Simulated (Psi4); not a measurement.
## Single-point calculation, with input and output: SiH₂SCl (part 1 of 2)

SiH₂SCl, multiplicity 2, computed with OMP2.5/pcseg-1, UHF, sfX2C (Psi4 1.11).

The geometry comes from this level: PBE0-D4/def2-TZVP.

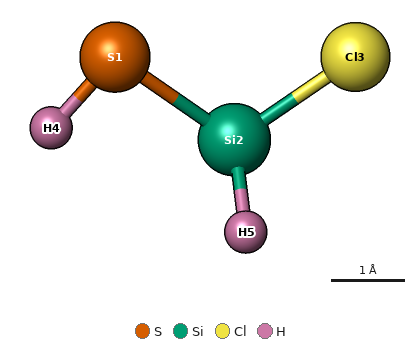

**Figure 1.** The input geometry (ball-and-stick view, seen on its broad side; atoms are numbered from 1 in the order of the input). Bond lengths as drawn: Cl–Si 2.05 Å, H–S 1.35 Å, H–Si 1.49 Å and S–Si 2.13 Å.

## The input (clh2ssi.inp)
```
memory 1600 mb

molecule {
  0 2
  S     -1.489500     0.144700    -0.110400
  Si     0.633500     0.085900    -0.296400
  Cl     1.324100     1.826800     0.545500
  H     -1.633000    -1.077000    -0.655900
  H      1.214800    -1.053900     0.475800
  symmetry c1
}

set {
  basis        pcseg-1
  reference    uhf
  freeze_core  -2
  mp_type      df
  scf_type     df
  diis         false
  maxiter      100
  relativistic x2c
}

energy('omp2.5')
```

Run as:
```bash
psi4 clh2ssi.inp clh2ssi.out -n 1
```

## What the program printed
```
Psi4 1.11 release

Relativistic analytic gradients are not implemented yet, re-routing to finite differences.
    For method 'OMP2.5', SCF Algorithm Type (re)set to DISK_DF.

   => Loading Basis Set <=

    Name: PCSEG-1
    Role: ORBITAL
    Keyword: BASIS

         ---------------------------------------------------------
                                   SCF
                              UHF Reference
                        1 Threads,   1525 MiB Core
         ---------------------------------------------------------

  ==> Geometry <==

    Molecular point group: c1
    Full point group: C1

    Geometry (in Angstrom), charge = 0, multiplicity = 2:

       Center              X                  Y                   Z               Mass
    ------------   -----------------  -----------------  -----------------  -----------------
         S           -1.654373529565    -0.564684290090    -0.183356430274    31.972071174400
         SI           0.468626470435    -0.623484290090    -0.369356430274    27.976926534650
         CL           1.159226470435     1.117415709910     0.472543569726    34.968852682000
         H           -1.797873529565    -1.786384290090    -0.728856430274     1.007825032230
         H            1.049926470435    -1.763284290090     0.402843569726     1.007825032230

  Running in c1 symmetry.

  Rotational constants: A =      0.46648  B =      0.08656  C =      0.07391 [cm^-1]
  Rotational constants: A =  13984.64416  B =   2594.94101  C =   2215.69960 [MHz]
  Nuclear repulsion =  182.303621320240268

  Charge       = 0
  Multiplicity = 2
  Electrons    = 49
  Nalpha       = 25
  Nbeta        = 24

  ==> Algorithm <==

  SCF Algorithm Type is DISK_DF.
  DIIS disabled.
  MOM disabled.
  Fractional occupation disabled.
  Guess Type is SAD.
  Energy threshold   = 1.00e-08
  Density threshold  = 1.00e-08
  Integral threshold = 1.00e-12

  ==> Primary Basis <==

  Basis Set: PCSEG-1
    Blend: PCSEG-1
    Number of shells: 30
    Number of basis functions: 64
    Number of Cartesian functions: 67
    Spherical Harmonics?: true
    Max angular momentum: 2

   => Loading Basis Set <=

    Name: (PCSEG-1 AUX)
    Role: JKFIT
    Keyword: DF_BASIS_SCF

   => Loading Basis Set <=

    Name: (PCSEG-1 AUX)
    Role: DECON
    Keyword: BASIS_RELATIVISTIC

  ==> Integral Setup <==

  ==> DiskDFJK: Density-Fitted J/K Matrices <==

    J tasked:                  Yes
    K tasked:                  Yes
    wK tasked:                  No
    Integrals threads:           1
    Memory [MiB]:             1144
    Algorithm:                Core
    Integral Cache:           SAVE
    Schwarz Cutoff:          1E-12
    Fitting Condition:       1E-10

   => Auxiliary Basis Set <=

  Basis Set: (PCSEG-1 AUX)
    Blend: DEF2-UNIVERSAL-JKFIT
    Number of shells: 126
    Number of basis functions: 420
    Number of Cartesian functions: 505
    Spherical Harmonics?: true
    Max angular momentum: 4

 OEINTS: Using relativistic (X2C) overlap, kinetic, and potential integrals.
         ------------------------------------------------------------
         Spin-Free X2C Integrals at the One-Electron Level (SFX2C-1e)
         ------------------------------------------------------------

  ==> X2C Options <==

    Computational Basis: PCSEG-1
    X2C Basis: (PCSEG-1 AUX)
    The X2C Hamiltonian will be computed in the X2C Basis

    Comparing only 64 out of 146 elements of H_Dirac

    The 1-norm of |H_X2C - H_Dirac| is: 153.632617966449

    WARNING: The X2C and Dirac Hamiltonians have substatially different eigenvalues!
             This is probably caused by the recontraction of the basis set.

  Minimum eigenvalue in the overlap matrix is 1.2308638289E-02.
  Reciprocal condition number of the overlap matrix is 2.9764730456E-03.
    Using symmetric orthogonalization.

  ==> Pre-Iterations <==

  SCF Guess: Superposition of Atomic Densities via on-the-fly atomic UHF (no occupation information).

   -------------------------
    Irrep   Nso     Nmo
   -------------------------
     A         64      64
   -------------------------
    Total      64      64
   -------------------------

  ==> Iterations <==

                           Total Energy        Delta E     RMS |[F,P]|

   @DF-UHF iter SAD: -1149.53261518172098   -1.14953e+03   0.00000e+00
   @DF-UHF iter   1: -1149.81223521011725   -2.79620e-01   3.37844e-03 ADIIS
   @DF-UHF iter   2: -1149.85341833378425   -4.11831e-02   1.25318e-03 ADIIS
   @DF-UHF iter   3: -1149.85921351403977   -5.79518e-03   5.18681e-04 ADIIS
   @DF-UHF iter   4: -1149.86026236710131   -1.04885e-03   2.13153e-04 ADIIS
   @DF-UHF iter   5: -1149.86042303629665   -1.60669e-04   1.10877e-04 ADIIS
   @DF-UHF iter   6: -1149.86046439331494   -4.13570e-05   8.70756e-05
   @DF-UHF iter   7: -1149.86052705537418   -6.26621e-05   4.55891e-05
   @DF-UHF iter   8: -1149.86054524071801   -1.81853e-05   2.48621e-05
   @DF-UHF iter   9: -1149.86055117408637   -5.93337e-06   1.48018e-05
   @DF-UHF iter  10: -1149.86055328418001   -2.11009e-06   8.96845e-06
   @DF-UHF iter  11: -1149.86055408164293   -7.97463e-07   5.66942e-06
   @DF-UHF iter  12: -1149.86055439668303   -3.15040e-07   3.61677e-06
   @DF-UHF iter  13: -1149.86055452539404   -1.28711e-07   2.35582e-06
   @DF-UHF iter  14: -1149.86055457940893   -5.40149e-08   1.54611e-06
   @DF-UHF iter  15: -1149.86055460258285   -2.31739e-08   1.02687e-06
   @DF-UHF iter  16: -1149.86055461271326   -1.01304e-08   6.86480e-07
   @DF-UHF iter  17: -1149.86055461721344   -4.50018e-09   4.62460e-07
   @DF-UHF iter  18: -1149.86055461923911   -2.02567e-09   3.13186e-07
   @DF-UHF iter  19: -1149.86055462016202   -9.22910e-10   2.13205e-07
   @DF-UHF iter  20: -1149.86055462058744   -4.25416e-10   1.45721e-07
   @DF-UHF iter  21: -1149.86055462078480   -1.97360e-10   9.99609e-08
   @DF-UHF iter  22: -1149.86055462087643   -9.16316e-11   6.87722e-08
   @DF-UHF iter  23: -1149.86055462091963   -4.32010e-11   4.74372e-08
   @DF-UHF iter  24: -1149.86055462094032   -2.06910e-11   3.27914e-08
   @DF-UHF iter  25: -1149.86055462095078   -1.04592e-11   2.27099e-08
   @DF-UHF iter  26: -1149.86055462095578   -5.00222e-12   1.57529e-08
   @DF-UHF iter  27: -1149.86055462095715   -1.36424e-12   1.09423e-08
   @DF-UHF iter  28: -1149.86055462095828   -1.13687e-12   7.60993e-09
  Energy and wave function converged.

  ==> Post-Iterations <==

   @Spin Contamination Metric:   5.197804914E-03
   @S^2 Expected:                7.500000000E-01
   @S^2 Observed:                7.551978049E-01
   @S   Expected:                5.000000000E-01
   @S   Observed:                5.000000000E-01

    Orbital Energies [Eh]
    ---------------------

    Alpha Occupied:

       1A   -105.204600     2A    -92.255811     3A    -69.022537
       4A    -10.625922     5A     -9.021228     6A     -8.045444
       7A     -8.042640     8A     -8.041909     9A     -6.667949
      10A     -6.666630    11A     -6.664136    12A     -6.231553
      13A     -4.325441    14A     -4.318152    15A     -4.316309
      16A     -1.116245    17A     -0.997121    18A     -0.715412
      19A     -0.584785    20A     -0.544058    21A     -0.514775
      22A     -0.495802    23A     -0.462147    24A     -0.420371
      25A     -0.341328

    Alpha Virtual:

      26A      0.092629    27A      0.111615    28A      0.127548
      29A      0.174024    30A      0.263077    31A      0.276620
      32A      0.299738    33A      0.334623    34A      0.400329
      35A      0.428703    36A      0.468498    37A      0.486054
      38A      0.559472    39A      0.585084    40A      0.617067
      41A      0.630658    42A      0.651652    43A      0.676347
      44A      0.711546    45A      0.769484    46A      0.851161
      47A      0.860033    48A      0.899020    49A      0.941059
      50A      0.965939    51A      0.980300    52A      1.011099
      53A      1.084740    54A      1.118035    55A      1.141427
      56A      1.233859    57A      1.337927    58A      1.487376
      59A      2.173808    60A      2.174641    61A      2.183394
      62A      2.203394    63A      2.721106    64A      2.844898

    Beta Occupied:

       1A   -105.203741     2A    -92.254509     3A    -69.016240
       4A    -10.625051     5A     -9.019882     6A     -8.044004
       7A     -8.041520     8A     -8.040321     9A     -6.666163
      10A     -6.664692    11A     -6.661215    12A     -6.222139
      13A     -4.314167    14A     -4.312894    15A     -4.303886
      16A     -1.108817    17A     -0.987134    18A     -0.678065
      19A     -0.576750    20A     -0.529338    21A     -0.496069
      22A     -0.482416    23A     -0.449310    24A     -0.398750

    Beta Virtual:

      25A      0.019261    26A      0.111970    27A      0.130676
      28A      0.131760    29A      0.192293    30A      0.277732
      31A      0.304496    32A      0.318018    33A      0.353330
      34A      0.409281    35A      0.436667    36A      0.476733
      37A      0.493707    38A      0.570675    39A      0.590116
      40A      0.624933    41A      0.643187    42A      0.675202
      43A      0.708644    44A      0.718285    45A      0.811082
      46A      0.861749    47A      0.873291    48A      0.906046
      49A      0.947992    50A      0.970433    51A      0.987337
      52A      1.022712    53A      1.101530    54A      1.137567
      55A      1.149911    56A      1.237911    57A      1.347954
      58A      1.493746    59A      2.175818    60A      2.182094
      61A      2.194649    62A      2.209148    63A      2.731545
      64A      2.845525

    Final Occupation by Irrep:
              A
    DOCC [    24 ]
    SOCC [     1 ]
    NA   [    25 ]
    NB   [    24 ]

  @DF-UHF Final Energy: -1149.86055462095828

   => Energetics <=

    Nuclear Repulsion Energy =            182.3036213202402678
    One-Electron Energy =               -1953.5889708373347275
    Two-Electron Energy =                 621.4247948961362908
    Total Energy =                      -1149.8605546209580552

  UHF NO Occupations:
  HONO-2 :   23  A 1.9996143
  HONO-1 :   24  A 1.9982020
  HONO-0 :   25  A 1.0000000
  LUNO+0 :   26  A 0.0017980
  LUNO+1 :   27  A 0.0003857
  LUNO+2 :   28  A 0.0001718
  LUNO+3 :   29  A 0.0000984

Computation Completed

Properties will be evaluated at   0.000000,   0.000000,   0.000000 [a0]

Properties computed using the SCF density matrix

 Multipole Moments:

 ------------------------------------------------------------------------------------
     Multipole            Electronic (a.u.)      Nuclear  (a.u.)        Total (a.u.)
 ------------------------------------------------------------------------------------

 L = 1.  Multiply by 2.5417464519 to convert [e a0] to [Debye]
 Dipole X            :          1.8954600           -1.7958123            0.0996477
 Dipole Y            :          3.4367829           -4.3791194           -0.9423366
 Dipole Z            :          0.2499504           -0.7511002           -0.5011497
 Magnitude           :                                                    1.0719510

 ------------------------------------------------------------------------------------

	total time  =          2 seconds =       0.03 minutes
  Constructing Basis Sets for DFOCC...

   => Loading Basis Set <=

    Name: (PCSEG-1 AUX)
    Role: JKFIT
    Keyword: DF_BASIS_SCF

   => Loading Basis Set <=

    Name: (PCSEG-1 AUX)
    Role: RIFIT
    Keyword: DF_BASIS_CC
```

The Psi4 run behind this (5 atoms in its input) took 4.4 min on one thread of Intel Xeon Platinum 8259CL (Skylake/Cascade Lake). The host was shared with other jobs, which can slow a run.
